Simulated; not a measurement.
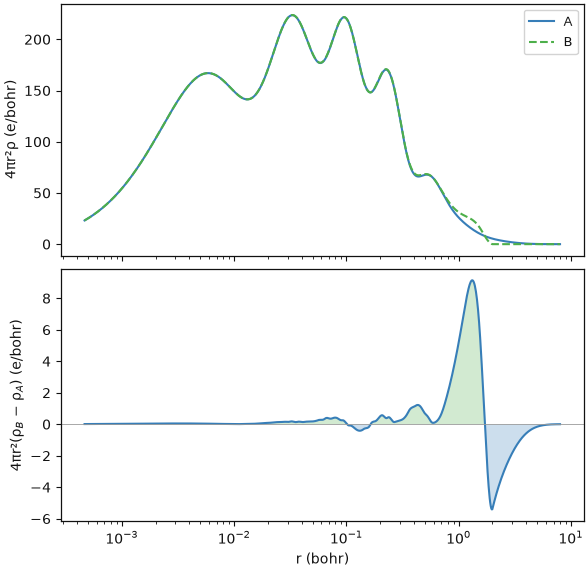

The neutral hassium atom in [Rn] 5f14 6d6 7s2 (high spin) was computed in two surroundings: the hard spherical wall at 2 bohr; the hard spherical wall at 8 bohr. Level of theory: scalar-relativistic Kohn-Sham, LDA (Slater exchange, VWN5 correlation), spin-polarised, spherical densities, finite nucleus. Computed with the in-house radial solver.

The plot shows both radial densities and the radial density of run B less that of run A; on the logarithmic r axis, areas aren't charges.

Assign A and B and describe the change of the density.

A is the hard spherical wall at 8 bohr; B is the hard spherical wall at 2 bohr. B holds 5.9 electrons more than A where the difference is positive (most at r = 1.3 bohr) and 5.9 electrons fewer where it is negative (most at r = 2.0 bohr), with no net change. The tighter surroundings push the outer density inwards. The energy of B less that of A is 616.8 eV.

Of two timed runs behind this, the shorter took 0.25 s of wall time and the longer 0.26 s, on one thread (processor not recorded).
